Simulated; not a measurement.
## GaH3Cl2O: nudged elastic band

The run: nudged elastic band of GaH3Cl2O. Method and program: RKS PBE/def2-SVP.

It belongs to a series of runs on one base structure; here: band between the two ends. Figures and captions count atoms from 1; the log counts them from 0 in places.

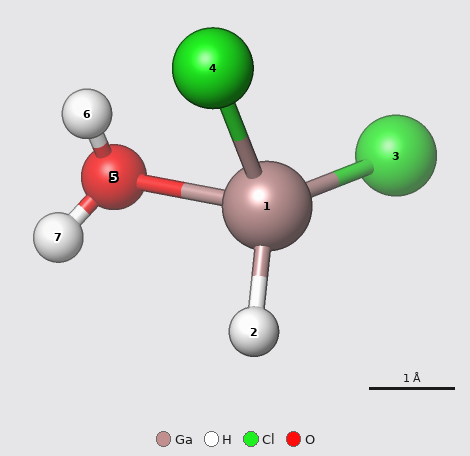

Figure 1. The input geometry (ball-and-stick view, seen at a tilt; atoms are numbered from 1 in the order of the input). Sticks mark near contacts. Bond lengths as drawn: Cl–Ga 2.17 to 2.22 Å, Ga–H 1.57 Å, Ga–O 2.15 Å and H–O 0.98 to 0.99 Å.

Input
```yaml
crystal:
  periodic: [false, false, false]
  atoms:
    - { symbol: Ga, position_ang: [0.119194, 0.088425, 0.161531] }
    - { symbol: H, position_ang: [0.044911, 0.804536, 1.552066] }
    - { symbol: Cl, position_ang: [1.856979, 0.257763, -1.126101] }
    - { symbol: Cl, position_ang: [-1.762852, -0.328791, -0.93226] }
    - { symbol: O, position_ang: [0.147014, -1.990909, 0.696805] }
    - { symbol: H, position_ang: [-0.673378, -2.235068, 0.20472] }
    - { symbol: H, position_ang: [-0.059467, -2.143757, 1.640838] }
basis:
  gaussian: { orbitals: def2-SVP }
hamiltonian:
  xc: pbe
neb:
  order_check: false
  images: 7
  f_tol: 0.03
  max_iterations: 60
  final_atoms:
    - { symbol: Ga, position_ang: [0.0659421, -0.6832789, -0.5085681] }
    - { symbol: H, position_ang: [-0.02528851, 0.22337751, 2.14451748] }
    - { symbol: Cl, position_ang: [1.85515806, 0.41215112, -0.92192968] }
    - { symbol: Cl, position_ang: [-1.85975226, 0.16804714, -0.95939118] }
    - { symbol: O, position_ang: [0.21942849, -2.35729646, 0.11253668] }
    - { symbol: H, position_ang: [-0.65999053, -2.76996857, 0.21642175] }
    - { symbol: H, position_ang: [0.07690366, -0.54083285, 2.11401205] }
  initial_path:
    images:
      - { positions_ang: [[0.119194, 0.088425, 0.161531], [0.044911, 0.804536, 1.552066], [1.856979, 0.257763, -1.126101], [-1.762852, -0.328791, -0.93226], [0.147014, -1.990909, 0.696805], [-0.673378, -2.235068, 0.20472], [-0.059467, -2.143757, 1.640838]] }
      - { positions_ang: [[0.08319987, 0.06728232, 0.12292786], [0.035185, 0.59983026, 1.64574596], [1.86678584, 0.2090771, -1.13040755], [-1.81756213, -0.25512976, -0.96970697], [0.14087795, -1.98842508, 0.68388221], [-0.60981321, -2.31960845, 0.16153917], [-0.02627232, -1.86082739, 1.68361833]] }
      - { positions_ang: [[0.04720574, 0.04613964, 0.08432472], [0.025459, 0.39512453, 1.73942592], [1.87659268, 0.1603912, -1.13471411], [-1.87227226, -0.18146853, -1.00715393], [0.1347419, -1.98594116, 0.67095941], [-0.54624841, -2.4041489, 0.11835834], [0.00692235, -1.57789778, 1.72639866]] }
      - { positions_ang: [[0.01121161, 0.02499697, 0.04572158], [0.015733, 0.19041879, 1.83310587], [1.88639953, 0.1117053, -1.13902066], [-1.9269824, -0.10780729, -1.0446009], [0.12860585, -1.98345724, 0.65803662], [-0.48268362, -2.48868935, 0.07517751], [0.04011703, -1.29496817, 1.76917898]] }
      - { positions_ang: [[-0.02478252, 0.00385429, 0.00711844], [0.006007, -0.01428695, 1.92678583], [1.89620637, 0.0630194, -1.14332721], [-1.98169253, -0.03414605, -1.08204787], [0.1224698, -1.98097332, 0.64511383], [-0.41911883, -2.5732298, 0.03199667], [0.07331171, -1.01203856, 1.81195931]] }
      - { positions_ang: [[-0.00210137, -0.16792901, -0.1218032], [-0.00181688, 0.04512917, 1.98121874], [1.88594429, 0.15030233, -1.08797783], [-1.95120746, 0.01640225, -1.0513837], [0.14670948, -2.07505411, 0.51196954], [-0.47933675, -2.62241449, 0.07810294], [0.0742097, -0.89423714, 1.8874725]] }
      - { positions_ang: [[0.02057979, -0.3397123, -0.25072483], [-0.00964076, 0.10454528, 2.03565166], [1.87568221, 0.23758526, -1.03262845], [-1.9207224, 0.06695055, -1.02071952], [0.17094915, -2.16913489, 0.37882525], [-0.53955468, -2.67159918, 0.12420921], [0.07510768, -0.77643571, 1.96298568]] }
      - { positions_ang: [[0.04326094, -0.5114956, -0.37964646], [-0.01746463, 0.16396139, 2.09008457], [1.86542013, 0.32486819, -0.97727907], [-1.89023733, 0.11749884, -0.99005535], [0.19518882, -2.26321568, 0.24568096], [-0.5997726, -2.72078387, 0.17031548], [0.07600567, -0.65863428, 2.03849886]] }
      - { positions_ang: [[0.0659421, -0.6832789, -0.5085681], [-0.02528851, 0.22337751, 2.14451748], [1.85515806, 0.41215112, -0.92192968], [-1.85975226, 0.16804714, -0.95939118], [0.21942849, -2.35729646, 0.11253668], [-0.65999053, -2.76996857, 0.21642175], [0.07690366, -0.54083285, 2.11401205]] }
```

Launch command:
```bash
dft run input.yaml --threads 2 --pin off --max-ram 3072MiB --backend cpu --events-out ev --progress --plain --runs-dir out
```

What the program printed
```
Engine: dft, aarch64-unknown-linux-gnu
Functional definition: PBE
  parameter kappa = 0.804
  parameter beta = 0.06672455060314922
  exchange = pbe_x(kappa = kappa, mu = beta*pi^2/3)
  correlation = pbe_c(beta = beta)
1062 factors; their error is unknown
mean field evaluation 1: about -79481.2207 eV, gradient 5.5e1 eV
mean field evaluation 2: about -79467.6712 eV, gradient 1.0e2 eV
mean field evaluation 4: about -79486.0976 eV, gradient 5.0e0 eV
mean field evaluation 8: about -79486.1357 eV, gradient 2.4e-1 eV
mean field evaluation 16: about -79486.0833 eV, gradient 5.9e-5 eV
mean field -79486.08326270 eV, -2921.0596823021 hartree, gradient 5.9e-5 eV, S^2 0.000000; 0 other end points of the search recorded, 0 dependent functions left out
the calculation of the forces begins
reference -79486.08329961 eV, -2921.0596836585 hartree; 38, 38 occupied and 59, 59 virtual orbitals, 1062 factors
1062 factors; their error is unknown
mean field evaluation 32: about -79485.5417 eV, gradient 1.1e-3 eV
mean field -79485.54165840 eV, -2921.0397787110 hartree, gradient 5.4e-5 eV, S^2 0.000000; 0 other end points of the search recorded, 0 dependent functions left out
[... from here on the field's lines of each further geometry are left out, up to the last ...]
NEB iter   1: max|band force component| = 4.498e0 eV/Å  barrier→ = 2.3054 eV  barrier← = 1.7638 eV  Δτ_max = 0.2000 Å  (244 SCF iters)
NEB iter   2: max|band force component| = 2.034e0 eV/Å  barrier→ = 1.5264 eV  barrier← = 0.9848 eV  Δτ_max = 0.2000 Å  (223 SCF iters)
NEB iter   3: max|band force component| = 2.003e0 eV/Å  barrier→ = 1.3519 eV  barrier← = 0.8103 eV  Δτ_max = 0.1425 Å  (202 SCF iters)
NEB iter   4: max|band force component| = 1.041e0 eV/Å  barrier→ = 1.1770 eV  barrier← = 0.6354 eV  Δτ_max = 0.1200 Å  (201 SCF iters)
NEB iter   5: max|band force component| = 6.551e-1 eV/Å  barrier→ = 1.1480 eV  barrier← = 0.6064 eV  CI = image 5  Δτ_max = 0.2000 Å  (187 SCF iters)
NEB iter   6: max|band force component| = 2.784e0 eV/Å  barrier→ = 1.2874 eV  barrier← = 0.7458 eV  CI = image 5  Δτ_max = 0.0980 Å  (196 SCF iters)
NEB iter   7: max|band force component| = 6.235e-1 eV/Å  barrier→ = 1.2387 eV  barrier← = 0.6971 eV  CI = image 5  Δτ_max = 0.0405 Å  (186 SCF iters)
NEB iter   8: max|band force component| = 1.795e-1 eV/Å  barrier→ = 1.2358 eV  barrier← = 0.6942 eV  CI = image 5  Δτ_max = 0.0133 Å  (185 SCF iters)
NEB iter   9: max|band force component| = 4.064e-2 eV/Å  barrier→ = 1.2353 eV  barrier← = 0.6937 eV  CI = image 5  Δτ_max = 0.0147 Å  (188 SCF iters)
the calculation of the forces begins
reference -79485.50230121 eV, -2921.0383323608 hartree; 38, 38 occupied and 59, 59 virtual orbitals, 1062 factors
1062 factors; their error is unknown
mean field evaluation 704: about -79484.8482 eV, gradient 1.1e-1 eV
mean field -79484.84819608 eV, -2921.0142944409 hartree, gradient 6.6e-6 eV, S^2 0.000000; 1 other end points of the search recorded, 0 dependent functions left out
the calculation of the forces begins
reference -79484.84823274 eV, -2921.0142957879 hartree; 38, 38 occupied and 59, 59 virtual orbitals, 1062 factors
NEB iter  10: max|band force component| = 2.637e-2 eV/Å  barrier→ = 1.2351 eV  barrier← = 0.6935 eV  CI = image 5  Δτ_max = 0.0000 Å  (380 SCF iters)
```

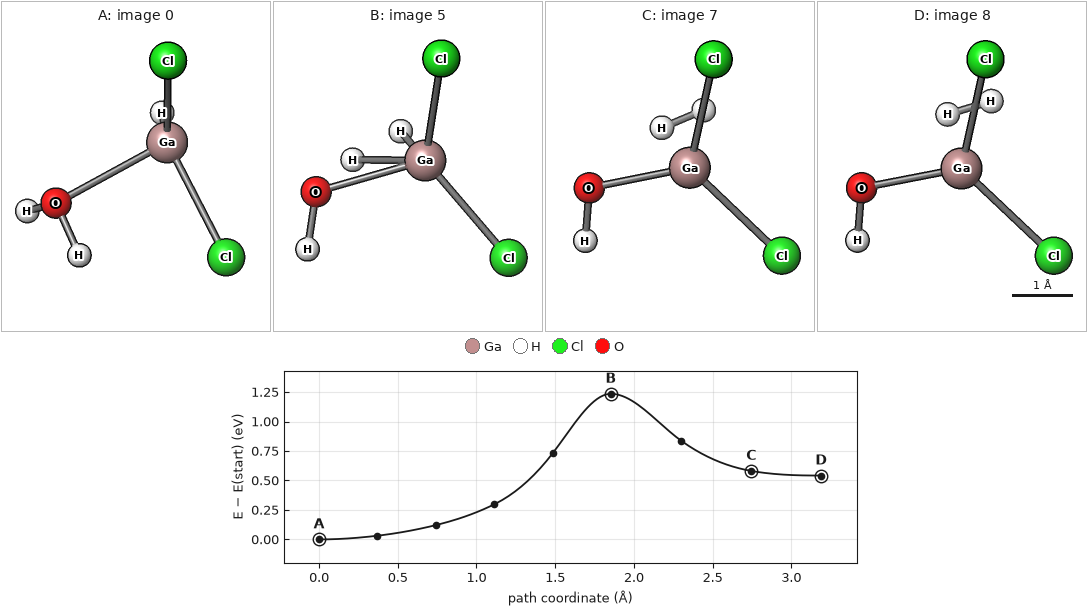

Figure 2. Images of the last band (counted from 0; ball-and-stick, seen at a tilt) above the energy along the path; the line is a cubic interpolation that uses the forces. The highest image is number 5, 1.235 eV above the start and 0.693 eV above the end (the climbing image); the end lies 0.542 eV above the start. The path is 3.19 Å long. The band converged in 10 iterations.

```
Total energy: -79484.84823274 eV, -2921.0142957879 hartree
Atom 0 at     0.058448    -0.304984    -0.152156 Å, force     0.004067    -0.003749     0.009932 eV/Å
Atom 1 at     0.015296    -0.083993     1.671516 Å, force     0.007636    -0.007167    -0.005167 eV/Å
Atom 2 at     1.880747     0.460261    -0.992355 Å, force     0.002305     0.003736    -0.001590 eV/Å
Atom 3 at    -1.871481     0.154391    -0.999591 Å, force     0.001004    -0.001785    -0.000516 eV/Å
Atom 4 at     0.178191    -2.071017     0.635215 Å, force    -0.018543     0.007960    -0.014994 eV/Å
Atom 5 at    -0.611398    -2.633564     0.495014 Å, force     0.010657    -0.009161     0.007425 eV/Å
Atom 6 at     0.022597    -1.068896     1.539956 Å, force    -0.007127     0.010166     0.004910 eV/Å
Dipole moment:    -0.242568    -0.330093     0.279687 e Å
this run last wrote the band of iteration 10 to [file]
```

The last band as extended XYZ (Å, eV, eV/Å)
```
7
Properties=species:S:1:pos:R:3:forces:R:3 image=0 energy=-79486.08326
Ga    0.1192    0.0884    0.1615   -0.0025  -0.0026  -0.0004
H     0.0449    0.8045    1.5521    0.0000  -0.0004   0.0005
Cl    1.8570    0.2578   -1.1261    0.0012   0.0008  -0.0010
Cl   -1.7629   -0.3288   -0.9323    0.0001   0.0015   0.0006
O     0.1470   -1.9909    0.6968    0.0177   0.0035   0.0018
H    -0.6734   -2.2351    0.2047   -0.0119  -0.0036  -0.0045
H    -0.0595   -2.1438    1.6408   -0.0047   0.0010   0.0030
7
Properties=species:S:1:pos:R:3:forces:R:3 image=1 energy=-79486.05191
Ga    0.0855    0.0725    0.1057    0.0035   0.0146   0.0254
H     0.0299    0.6393    1.5674    0.0055   0.0858   0.0004
Cl    1.8587    0.2991   -1.1255   -0.0031  -0.0202  -0.0061
Cl   -1.7853   -0.1606   -1.0231    0.0119  -0.0605   0.0235
O     0.1452   -1.9993    0.6941   -0.0024   0.0119  -0.0008
H    -0.6668   -2.4018    0.3163   -0.0078   0.0537  -0.0520
H     0.0052   -1.9969    1.6626   -0.0076  -0.0853   0.0095
7
Properties=species:S:1:pos:R:3:forces:R:3 image=2 energy=-79485.96193
Ga    0.0635    0.0417    0.0501    0.0012   0.0557   0.0522
H     0.0190    0.4422    1.5723    0.0091   0.1943   0.0063
Cl    1.8627    0.3528   -1.1206   -0.0198  -0.0392  -0.0274
Cl   -1.8132   -0.0248   -1.0690    0.0261  -0.0758   0.0020
O     0.1578   -2.0255    0.6911   -0.0213   0.0258  -0.0071
H    -0.6434   -2.5294    0.4367   -0.0090   0.0504  -0.0976
H     0.0260   -1.8049    1.6369    0.0137  -0.2113   0.0716
7
Properties=species:S:1:pos:R:3:forces:R:3 image=3 energy=-79485.78580
Ga    0.0574   -0.0164   -0.0048   -0.0016   0.2508   0.1383
H     0.0153    0.2267    1.5697    0.0032   0.3443  -0.0446
Cl    1.8780    0.4015   -1.0939   -0.0201  -0.0461  -0.0849
Cl   -1.8440    0.0605   -1.0634    0.0472  -0.0886  -0.0505
O     0.1778   -2.0551    0.7002   -0.0146  -0.0216  -0.0558
H    -0.6295   -2.5858    0.5382   -0.0221   0.0231  -0.0531
H     0.0173   -1.5792    1.5516    0.0079  -0.4619   0.1506
7
Properties=species:S:1:pos:R:3:forces:R:3 image=4 energy=-79485.35344
Ga    0.0568   -0.1493   -0.0743   -0.0077   0.8170   0.4258
H     0.0175    0.0315    1.5951   -0.0164   0.5224  -0.3664
Cl    1.8868    0.4360   -1.0429    0.0468  -0.0579  -0.1638
Cl   -1.8721    0.1183   -1.0251    0.0247  -0.1240  -0.1097
O     0.1821   -2.0496    0.7115   -0.0077   0.1094   0.3318
H    -0.6148   -2.6024    0.5567   -0.0008   0.1339   0.2151
H     0.0161   -1.3323    1.4766   -0.0388  -1.4008  -0.3328
7
Properties=species:S:1:pos:R:3:forces:R:3 image=5 energy=-79484.84820
Ga    0.0584   -0.3050   -0.1522    0.0041  -0.0037   0.0099
H     0.0153   -0.0840    1.6715    0.0076  -0.0072  -0.0052
Cl    1.8807    0.4603   -0.9924    0.0023   0.0037  -0.0016
Cl   -1.8715    0.1544   -0.9996    0.0010  -0.0018  -0.0005
O     0.1782   -2.0710    0.6352   -0.0185   0.0080  -0.0150
H    -0.6114   -2.6336    0.4950    0.0107  -0.0092   0.0074
H     0.0226   -1.0689    1.5400   -0.0071   0.0102   0.0049
7
Properties=species:S:1:pos:R:3:forces:R:3 image=6 energy=-79485.24582
Ga    0.0617   -0.4949   -0.2823    0.0074  -0.4262  -0.3035
H     0.0074   -0.0497    1.8064   -0.0121   0.1069   0.2879
Cl    1.8614    0.4756   -0.9323   -0.0550   0.0151   0.1032
Cl   -1.8635    0.1884   -0.9705    0.0111   0.0445   0.0535
O     0.2083   -2.1659    0.4552    0.0579  -0.2021  -0.3784
H    -0.6357   -2.6548    0.4278   -0.0398  -0.0516  -0.1093
H     0.0328   -0.8466    1.6934    0.0306   0.5134   0.3467
7
Properties=species:S:1:pos:R:3:forces:R:3 image=7 energy=-79485.50227
Ga    0.0655   -0.6180   -0.4190    0.0043  -0.0752  -0.0763
H    -0.0060    0.0772    1.9729   -0.0083   0.0700   0.0879
Cl    1.8508    0.4622   -0.8987   -0.0072  -0.0077   0.0160
Cl   -1.8585    0.1920   -0.9522    0.0009  -0.0015   0.0094
O     0.2242   -2.2792    0.2539    0.0051  -0.0525  -0.1087
H    -0.6546   -2.6916    0.3613   -0.0063  -0.0228  -0.0317
H     0.0510   -0.6903    1.8794    0.0115   0.0897   0.1035
7
Properties=species:S:1:pos:R:3:forces:R:3 image=8 energy=-79485.54166
Ga    0.0659   -0.6833   -0.5086   -0.0143  -0.0287   0.0125
H    -0.0253    0.2234    2.1445    0.0033  -0.0250  -0.0065
Cl    1.8552    0.4122   -0.9219    0.0144   0.0069  -0.0041
Cl   -1.8598    0.1680   -0.9594   -0.0022   0.0013  -0.0011
O     0.2194   -2.3573    0.1125   -0.0056   0.0165  -0.0041
H    -0.6600   -2.7700    0.2164    0.0076   0.0068  -0.0036
H     0.0769   -0.5408    2.1140   -0.0032   0.0223   0.0069
```

Key numbers

| quantity | value |
| --- | --- |
| outcome | converged |
| highest image above the start | 1.235 eV |
| highest image above the end | 0.694 eV |
| hardware | 2 threads of Arm Neoverse N1, 24 GiB of memory available, shared host |
| wall time | 3.2 min (CPU time 6.1 min) |
| peak memory | 0.15 GiB |

Whether the highest image is a saddle point, and of what order, was not checked.
